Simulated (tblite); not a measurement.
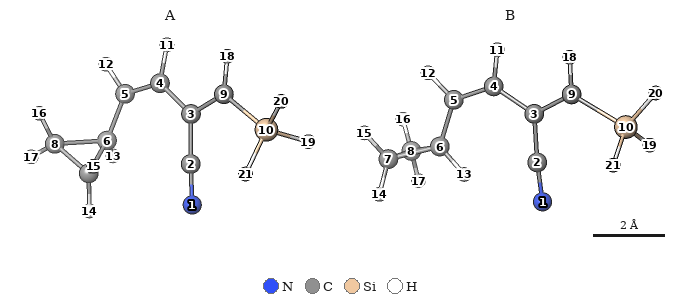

Two geometries of C8H11NSi, drawn at one scale. One is the start of a relaxation, the other its converged end. Style: ball-and-stick. Shown from a free direction.

The calculation used tblite 0.8.0, GFN2-xTB geometry optimisation, gas phase. 

### Which one is relaxed?

Structure B is the relaxed one. H15 moves most after the best rigid fit: 2.44 Å. By element the largest moves are H 2.44 Å, C 1.27 Å, Si 0.61 Å, N 0.33 Å. Among the contacts that change: C6–H13 1.133 → 1.080 Å, C9–Si10 1.833 → 1.883 Å, C4–H11 1.119 → 1.084 Å, C4–C5 1.307 → 1.339 Å. Bond angles that change, for instance: C5–C6–C8 110.4° → 118.4°, C8–C6–H13 109.2° → 116.4°, C3–C9–H18 122.6° → 116.6°. Among other motions, torsion angles change about C5–C6 by about 95°, C9–Si10 by about 25°. After 208 geometry steps the energy has fallen by 0.784 eV. Cost: 1.7 s on 1 thread of Arm Neoverse V2, with other jobs on the host.
